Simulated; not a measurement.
# Layer-resolved density of states of La/Pt(111)

The density of states of La/Pt(111), projected onto the atoms of each layer (PBE, 6 × 6 k-points in the plane). Symbols along the top name the layers, the dashed line is the Fermi level. The brightest or darkest 1 % of values share one colour.

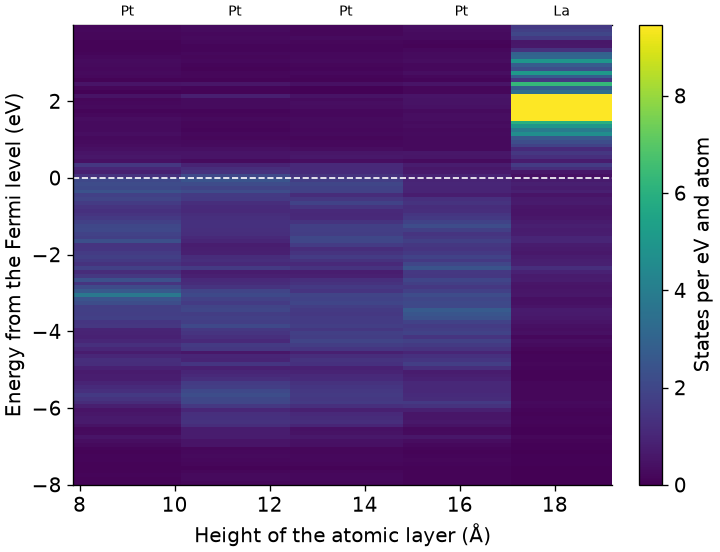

Within 1 eV of the Fermi level the Pt layers at 9.0 and 11.3 Å have the most states, 1.27 per eV and atom, and the Pt layer at 16.0 Å the fewest, 0.81. There is one La atom to 26.6 Å² of surface. La sits on the upper face alone, in fcc hollows; whether it would rather sit elsewhere isn't told here. The lower face is bare. Spin–orbit coupling is left out.

Values given without a source come from calculations.

Cost of the run (relaxation of atoms and DOS, PBE, LaPt16, 17 atoms, k-mesh 6×6×1, cutoff 420 eV): 5.4 min of wall time on 4 threads of Arm Neoverse V1, shared host.
